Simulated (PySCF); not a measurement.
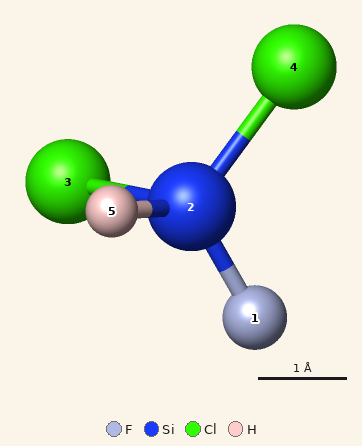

The starting structure (ball-and-stick view, seen at a tilt; atoms are numbered from 1 in the order of the input).

## Geometry relaxation of SiHCl₂F

SiHCl₂F, SMILES F[SiH](Cl)Cl, computed with BP86/6-31G, RKS, dispersion D4, C-PCM solvent nitromethane (PySCF 2.14.0).

The atoms were displaced at random from an optimised geometry. Figures and captions count atoms from 1; the log counts them from 0 in places.

**Input (input.py)**
```python
from pyscf import gto, dft, solvent
from pyscf.geomopt.geometric_solver import kernel as optimise

molecule = gto.M(
    atom='''
F    0.065226  -0.603296   1.463150
Si   0.231946  -0.182091   0.033016
Cl  -0.484371   2.016139   0.090274
Cl  -1.022366  -1.090536  -1.194618
H    1.537402  -0.047353  -0.455393
''',
    basis='6-31g',
    verbose=3,
    max_memory=1860,
)

mf = dft.RKS(molecule, xc='bp86')
mf = mf.density_fit(auxbasis='def2-universal-jkfit')
mf = mf.PCM()
mf.with_solvent.method = 'C-PCM'
mf.with_solvent.eps = 36.562  # nitromethane
mf.disp = 'd4'
converged, mol_eq = optimise(mf, maxsteps=100)
print('converged:', converged)
print(mol_eq.tostring())

mf.reset(mol_eq)
molecule = mol_eq
mf.kernel()
e_tot = mf.e_tot
print('E(%s) = %.9f' % ('BP86', e_tot))
```

Run on 1 thread of Intel Xeon @ 2.50GHz (Skylake/Cascade Lake), 189 GiB of memory available, shared host.

Launched with:
```bash
OMP_NUM_THREADS=1 python input.py
```

**The program's output**
```
#|     Arguments passed to driver run_optimizer():      |#
customengine              <pyscf.geomopt.geometric_solver.PySCFEngine object>
maxiter                   100
----------------------------------------------------------
Custom engine selected.
Bonds will be generated from interatomic distances less than 1.20 times sum of covalent radii
15 internal coordinates being used (instead of 15 Cartesians)
Internal coordinate system (atoms numbered from 1):
Distance 1-2
Distance 2-3
Distance 2-4
Distance 2-5
Angle 1-2-3
Angle 1-2-4
Angle 1-2-5
Angle 3-2-4
Angle 3-2-5
Angle 4-2-5
Translation-X 1-5
Translation-Y 1-5
Translation-Z 1-5
Rotation-A 1-5
Rotation-B 1-5
Rotation-C 1-5
<class 'geometric.internal.Distance'> : 4
<class 'geometric.internal.Angle'> : 6
<class 'geometric.internal.TranslationX'> : 1
<class 'geometric.internal.TranslationY'> : 1
<class 'geometric.internal.TranslationZ'> : 1
<class 'geometric.internal.RotationA'> : 1
<class 'geometric.internal.RotationB'> : 1
<class 'geometric.internal.RotationC'> : 1
> ===== Optimization Info: ====
> Job type: Energy minimization
> Maximum number of optimization cycles: 100
> Initial / maximum trust radius (Angstrom): 0.100 / 0.300
> Convergence Criteria:
> Will converge when all 5 criteria are reached:
>  |Delta-E| < 1.00e-06
>  RMS-Grad  < 3.00e-04
>  Max-Grad  < 4.50e-04
>  RMS-Disp  < 1.20e-03
>  Max-Disp  < 1.80e-03
> === End Optimization Info ===

Geometry optimization cycle 1
Cartesian coordinates (Angstrom)
 Atom        New coordinates             dX        dY        dZ
   F   0.065226  -0.603296   1.463150    0.000000  0.000000  0.000000
  Si   0.231946  -0.182091   0.033016    0.000000  0.000000  0.000000
  Cl  -0.484371   2.016139   0.090274    0.000000  0.000000  0.000000
  Cl  -1.022366  -1.090536  -1.194618    0.000000  0.000000  0.000000
   H   1.537402  -0.047353  -0.455393    0.000000  0.000000  0.000000

WARN: Mole.unit (angstrom) is changed to Bohr

WARN: PCM is an experimental feature. It is still in testing.
Features and APIs may be changed in the future.

converged SCF energy = -1310.39554052163
--------------- PCMDFRKS_Scanner (+PCM) gradients ---------------
         x                y                z
0 F     0.0159307669     0.0546584334    -0.1671315478
1 Si    -0.0200277927    -0.1090924534     0.1103006769
2 Cl    -0.0049396620     0.0139127855     0.0001981585
3 Cl     0.0463968702     0.0385543716     0.0460105552
4 H    -0.0374086016     0.0020294347     0.0106351777
----------------------------------------------
cycle 1: E = -1310.39554052  dE = -1310.4  norm(grad) = 0.251264
Step    0 : Gradient = 1.124e-01/1.766e-01 (rms/max) Energy = -1310.3955405216
Hessian Eigenvalues: 5.00000e-02 5.00000e-02 5.00000e-02 ... 2.50000e-01 3.74579e-01 7.66222e-01

Geometry optimization cycle 2
Cartesian coordinates (Angstrom)
 Atom        New coordinates             dX        dY        dZ
   F   0.075137  -0.635295   1.549135    0.009911 -0.031999  0.085985
  Si   0.206733  -0.110699   0.019934   -0.025213  0.071392 -0.013082
  Cl  -0.490240   2.035486   0.095687   -0.005869  0.019347  0.005413
  Cl  -1.075774  -1.142053  -1.257388   -0.053408 -0.051517 -0.062770
   H   1.614543  -0.057887  -0.471629    0.077141 -0.010534 -0.016236

WARN: PCM is an experimental feature. It is still in testing.
Features and APIs may be changed in the future.

converged SCF energy = -1310.43663507486
--------------- PCMDFRKS_Scanner (+PCM) gradients ---------------
         x                y                z
0 F     0.0042856137     0.0189549125    -0.0457650442
1 Si    -0.0163443863    -0.0490811348     0.0320151671
2 Cl    -0.0030373228     0.0126297471     0.0003784061
3 Cl     0.0158768775     0.0142872256     0.0143101366
4 H    -0.0007095751     0.0031889224    -0.0007938636
----------------------------------------------
cycle 2: E = -1310.43663507  dE = -0.0410946  norm(grad) = 0.0837516
Step    1 : Displace = 7.826e-02/9.699e-02 (rms/max) Trust = 1.000e-01 (=) Grad = 3.745e-02/6.084e-02 (rms/max) E (change) = -1310.4366350749 (-4.109e-02) Quality = 1.228
Hessian Eigenvalues: 4.99993e-02 5.00000e-02 5.00000e-02 ... 2.50078e-01 3.33220e-01 6.55880e-01

Geometry optimization cycle 3
Cartesian coordinates (Angstrom)
 Atom        New coordinates             dX        dY        dZ
   F   0.074850  -0.647341   1.565262   -0.000287 -0.012045  0.016126
  Si   0.211608  -0.051842   0.005639    0.004875  0.058857 -0.014295
  Cl  -0.494068   2.017097   0.095822   -0.003827 -0.018390  0.000135
  Cl  -1.098751  -1.154837  -1.274502   -0.022977 -0.012784 -0.017114
   H   1.631574  -0.072148  -0.467262    0.017031 -0.014261  0.004366

WARN: PCM is an experimental feature. It is still in testing.
Features and APIs may be changed in the future.

converged SCF energy = -1310.44334694743
--------------- PCMDFRKS_Scanner (+PCM) gradients ---------------
         x                y                z
0 F     0.0017098559     0.0067115052    -0.0134775388
1 Si    -0.0079568552    -0.0151110420     0.0087650830
2 Cl    -0.0000392248     0.0017747370     0.0003054077
3 Cl     0.0053014179     0.0051332247     0.0046533027
4 H     0.0010603868     0.0013821801    -0.0001831839
----------------------------------------------
cycle 3: E = -1310.44334695  dE = -0.00671187  norm(grad) = 0.0260867
Step    2 : Displace = 3.437e-02/6.023e-02 (rms/max) Trust = 1.414e-01 (+) Grad = 1.167e-02/1.920e-02 (rms/max) E (change) = -1310.4433469474 (-6.712e-03) Quality = 1.285
Hessian Eigenvalues: 4.99893e-02 5.00000e-02 5.00000e-02 ... 2.50126e-01 3.05023e-01 6.12716e-01

Geometry optimization cycle 4
Cartesian coordinates (Angstrom)
 Atom        New coordinates             dX        dY        dZ
   F   0.070542  -0.656880   1.570039   -0.004309 -0.009540  0.004778
  Si   0.217969  -0.021563   0.001820    0.006360  0.030279 -0.003820
  Cl  -0.500956   2.022418   0.092620   -0.006888  0.005321 -0.003201
  Cl  -1.104497  -1.161383  -1.277483   -0.005745 -0.006546 -0.002981
   H   1.635805  -0.083288  -0.468238    0.004231 -0.011140 -0.000976

WARN: PCM is an experimental feature. It is still in testing.
Features and APIs may be changed in the future.

converged SCF energy = -1310.44415979725
--------------- PCMDFRKS_Scanner (+PCM) gradients ---------------
         x                y                z
0 F     0.0004378372     0.0010698698    -0.0021596410
1 Si    -0.0026941680    -0.0011243716     0.0006453552
2 Cl     0.0005695347    -0.0013107719     0.0001362468
3 Cl     0.0013169957     0.0011613313     0.0012214815
4 H     0.0004063956     0.0000724223     0.0001402757
----------------------------------------------
cycle 4: E = -1310.4441598  dE = -0.00081285  norm(grad) = 0.0046654
Step    3 : Displace = 1.662e-02/2.979e-02 (rms/max) Trust = 2.000e-01 (+) Grad = 2.086e-03/2.990e-03 (rms/max) E (change) = -1310.4441597973 (-8.128e-04) Quality = 1.127
Hessian Eigenvalues: 4.98994e-02 5.00000e-02 5.00000e-02 ... 2.50134e-01 2.90129e-01 6.01690e-01

Geometry optimization cycle 5
Cartesian coordinates (Angstrom)
 Atom        New coordinates             dX        dY        dZ
   F   0.068513  -0.657872   1.573239   -0.002029 -0.000992  0.003200
  Si   0.220447  -0.016458   0.003250    0.002478  0.005105  0.001430
  Cl  -0.503957   2.029476   0.089625   -0.003001  0.007059 -0.002995
  Cl  -1.104924  -1.162948  -1.277417   -0.000427 -0.001565  0.000066
   H   1.636062  -0.084314  -0.469524    0.000258 -0.001025 -0.001286

WARN: PCM is an experimental feature. It is still in testing.
Features and APIs may be changed in the future.

converged SCF energy = -1310.44419707946
--------------- PCMDFRKS_Scanner (+PCM) gradients ---------------
         x                y                z
0 F     0.0000945189    -0.0000756390    -0.0001189338
1 Si    -0.0005904705     0.0000158491    -0.0004755004
2 Cl     0.0000905754    -0.0002147339     0.0000843370
3 Cl     0.0004354637     0.0002769484     0.0003947946
4 H    -0.0000043372    -0.0001365995     0.0000865120
----------------------------------------------
cycle 5: E = -1310.44419708  dE = -3.72822e-05  norm(grad) = 0.00105527
Step    4 : Displace = 4.380e-03/5.836e-03 (rms/max) Trust = 2.828e-01 (+) Grad = 4.719e-04/7.583e-04 (rms/max) E (change) = -1310.4441970795 (-3.728e-05) Quality = 1.154
Hessian Eigenvalues: 4.79302e-02 4.99996e-02 5.00000e-02 ... 2.49133e-01 2.73322e-01 6.14320e-01

Geometry optimization cycle 6
Cartesian coordinates (Angstrom)
 Atom        New coordinates             dX        dY        dZ
   F   0.067333  -0.654829   1.575621   -0.001180  0.003043  0.002382
  Si   0.221018  -0.015021   0.004508    0.000571  0.001437  0.001258
  Cl  -0.504778   2.031424   0.087060   -0.000821  0.001948 -0.002566
  Cl  -1.105529  -1.162758  -1.276790   -0.000605  0.000190  0.000627
   H   1.636270  -0.081994  -0.469479    0.000207  0.002319  0.000045

WARN: PCM is an experimental feature. It is still in testing.
Features and APIs may be changed in the future.

converged SCF energy = -1310.44419980883
--------------- PCMDFRKS_Scanner (+PCM) gradients ---------------
         x                y                z
0 F    -0.0000059873    -0.0002015067     0.0002298338
1 Si    -0.0001009189     0.0000757705    -0.0004254382
2 Cl     0.0000105984    -0.0000291974     0.0000511148
3 Cl     0.0001491030     0.0000878537     0.0001193024
4 H    -0.0000295414    -0.0000706787     0.0000021238
----------------------------------------------
cycle 6: E = -1310.44419981  dE = -2.72938e-06  norm(grad) = 0.000586533
Step    5 : Displace = 1.166e-03/1.470e-03 (rms/max) Trust = 3.000e-01 (+) Grad = 2.623e-04/4.438e-04 (rms/max) E (change) = -1310.4441998088 (-2.729e-06) Quality = 1.144
Hessian Eigenvalues: 2.85251e-02 4.99910e-02 5.00000e-02 ... 2.41643e-01 2.62030e-01 6.31890e-01

Geometry optimization cycle 7
Cartesian coordinates (Angstrom)
 Atom        New coordinates             dX        dY        dZ
   F   0.066213  -0.649046   1.578004   -0.001120  0.005783  0.002383
  Si   0.221034  -0.012674   0.005682    0.000017  0.002347  0.001173
  Cl  -0.505871   2.034045   0.083448   -0.001093  0.002621 -0.003612
  Cl  -1.106001  -1.162435  -1.275248   -0.000473  0.000324  0.001542
   H   1.636364  -0.078592  -0.468477    0.000094  0.003402  0.001003

WARN: PCM is an experimental feature. It is still in testing.
Features and APIs may be changed in the future.

converged SCF energy = -1310.44420049919
--------------- PCMDFRKS_Scanner (+PCM) gradients ---------------
         x                y                z
0 F    -0.0000421836    -0.0001706415     0.0002629412
1 Si     0.0001508108     0.0000103333    -0.0001907987
2 Cl    -0.0000202841     0.0000501085     0.0000351992
3 Cl    -0.0000551669    -0.0000303921    -0.0000738277
4 H    -0.0000117647    -0.0000012361    -0.0000463762
----------------------------------------------
cycle 7: E = -1310.4442005  dE = -6.90358e-07  norm(grad) = 0.000418522
```

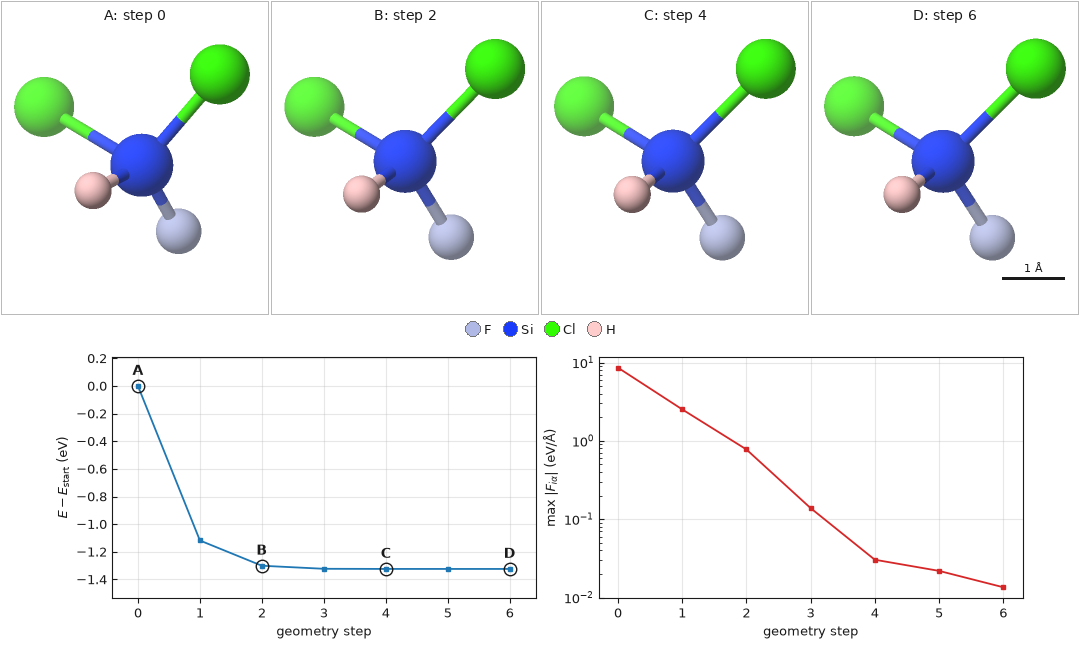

Frames of the relaxation (ball-and-stick view, seen at a tilt) above the curves, on which the letters mark them (steps are counted from 0).

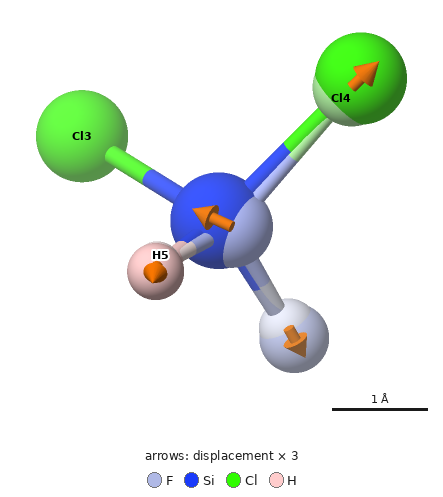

Start (faint) and end (solid) with the displacements as orange arrows, magnified 3 times (ball-and-stick view, seen at a tilt). The two geometries are laid on each other by the best rigid fit. Over 6 geometry steps the energy falls by 1.324 eV. Largest force component: 8.6 eV/Å at the start, 0.014 eV/Å at the end. The largest move after the best rigid fit is that of Si2, 0.16 Å. By element the largest moves are Si 0.16 Å, Cl 0.14 Å, F 0.13 Å, H 0.11 Å. Among the contacts that change: F1–Si2 1.500 → 1.703 Å, Si2–Cl4 1.976 → 2.173 Å, Si2–Cl3 2.313 → 2.173 Å, Si2–H5 1.400 → 1.494 Å. Among the angles that change: Cl3–Si2–H5 101.9° → 111.7°, F1–Si2–H5 117.6° → 111.3°, F1–Si2–Cl4 113.1° → 106.9°. (Atoms are counted from 1 in the order of the input.)

```
Step    6 : Displace = 8.528e-04/1.030e-03 (rms/max) Trust = 3.000e-01 (=) Grad = 1.872e-04/3.163e-04 (rms/max) E (change) = -1310.4442004992 (-6.904e-07) Quality = 0.560
Hessian Eigenvalues: 2.85251e-02 4.99910e-02 5.00000e-02 ... 2.41643e-01 2.62030e-01 6.31890e-01
Converged! =D

converged: True
F           0.06621282       -0.64904639        1.57800390
Si          0.22103445       -0.01267430        0.00568187
Cl         -0.50587148        2.03404486        0.08344791
Cl         -1.10600120       -1.16243452       -1.27524810
H           1.63636404       -0.07859182       -0.46847672

WARN: PCM is an experimental feature. It is still in testing.
Features and APIs may be changed in the future.

converged SCF energy = -1310.44420049922
E(BP86) = -1310.444200499
```

**Trajectory as extended XYZ (Å, eV, eV/Å), 7 frames, from step=0 to step=6**
```
5
Properties=species:S:1:pos:R:3:forces:R:3 step=0 energy=-35657.67919
F     0.0652   -0.6033    1.4631   -0.8192  -2.8106   8.5943
Si    0.2319   -0.1821    0.0330    1.0299   5.6098  -5.6719
Cl   -0.4844    2.0161    0.0903    0.2540  -0.7154  -0.0102
Cl   -1.0224   -1.0905   -1.1946   -2.3858  -1.9825  -2.3660
H     1.5374   -0.0474   -0.4554    1.9236  -0.1044  -0.5469
5
Properties=species:S:1:pos:R:3:forces:R:3 step=1 energy=-35658.79743
F     0.0751   -0.6353    1.5491   -0.2204  -0.9747   2.3533
Si    0.2067   -0.1107    0.0199    0.8405   2.5239  -1.6463
Cl   -0.4902    2.0355    0.0957    0.1562  -0.6494  -0.0195
Cl   -1.0758   -1.1421   -1.2574   -0.8164  -0.7347  -0.7359
H     1.6145   -0.0579   -0.4716    0.0365  -0.1640   0.0408
5
Properties=species:S:1:pos:R:3:forces:R:3 step=2 energy=-35658.98007
F     0.0748   -0.6473    1.5653   -0.0879  -0.3451   0.6930
Si    0.2116   -0.0518    0.0056    0.4092   0.7770  -0.4507
Cl   -0.4941    2.0171    0.0958    0.0020  -0.0913  -0.0157
Cl   -1.0988   -1.1548   -1.2745   -0.2726  -0.2640  -0.2393
H     1.6316   -0.0721   -0.4673   -0.0545  -0.0711   0.0094
5
Properties=species:S:1:pos:R:3:forces:R:3 step=3 energy=-35659.00219
F     0.0705   -0.6569    1.5700   -0.0225  -0.0550   0.1111
Si    0.2180   -0.0216    0.0018    0.1385   0.0578  -0.0332
Cl   -0.5010    2.0224    0.0926   -0.0293   0.0674  -0.0070
Cl   -1.1045   -1.1614   -1.2775   -0.0677  -0.0597  -0.0628
H     1.6358   -0.0833   -0.4682   -0.0209  -0.0037  -0.0072
5
Properties=species:S:1:pos:R:3:forces:R:3 step=4 energy=-35659.00320
F     0.0685   -0.6579    1.5732   -0.0049   0.0039   0.0061
Si    0.2204   -0.0165    0.0032    0.0304  -0.0008   0.0245
Cl   -0.5040    2.0295    0.0896   -0.0047   0.0110  -0.0043
Cl   -1.1049   -1.1629   -1.2774   -0.0224  -0.0142  -0.0203
H     1.6361   -0.0843   -0.4695    0.0002   0.0070  -0.0044
5
Properties=species:S:1:pos:R:3:forces:R:3 step=5 energy=-35659.00327
F     0.0673   -0.6548    1.5756    0.0003   0.0104  -0.0118
Si    0.2210   -0.0150    0.0045    0.0052  -0.0039   0.0219
Cl   -0.5048    2.0314    0.0871   -0.0005   0.0015  -0.0026
Cl   -1.1055   -1.1628   -1.2768   -0.0077  -0.0045  -0.0061
H     1.6363   -0.0820   -0.4695    0.0015   0.0036  -0.0001
5
Properties=species:S:1:pos:R:3:forces:R:3 step=6 energy=-35659.00329
F     0.0662   -0.6490    1.5780    0.0022   0.0088  -0.0135
Si    0.2210   -0.0127    0.0057   -0.0078  -0.0005   0.0098
Cl   -0.5059    2.0340    0.0834    0.0010  -0.0026  -0.0018
Cl   -1.1060   -1.1624   -1.2752    0.0028   0.0016   0.0038
H     1.6364   -0.0786   -0.4685    0.0006   0.0001   0.0024
```

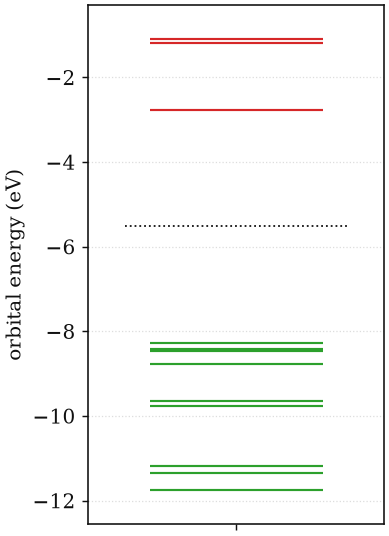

Orbital energies near the frontier; the dotted line parts filled from empty levels, and levels within 0.02 eV of each other stand side by side. Highest filled −8.26 eV, lowest empty −2.76 eV, 5.50 eV apart.

**Results in brief**

| quantity | value |
| --- | --- |
| outcome | converged |
| total energy | −1310.444200 hartree |
| dispersion energy | −0.007096 hartree |
| solvation energy | −0.007961 hartree |
| basis functions | 50 |
| HOMO | −8.26 eV |
| LUMO | −2.76 eV |
| dipole moment | 3.06 D |
| wall time | 4.3 min |
| peak memory | 0.56 GiB |
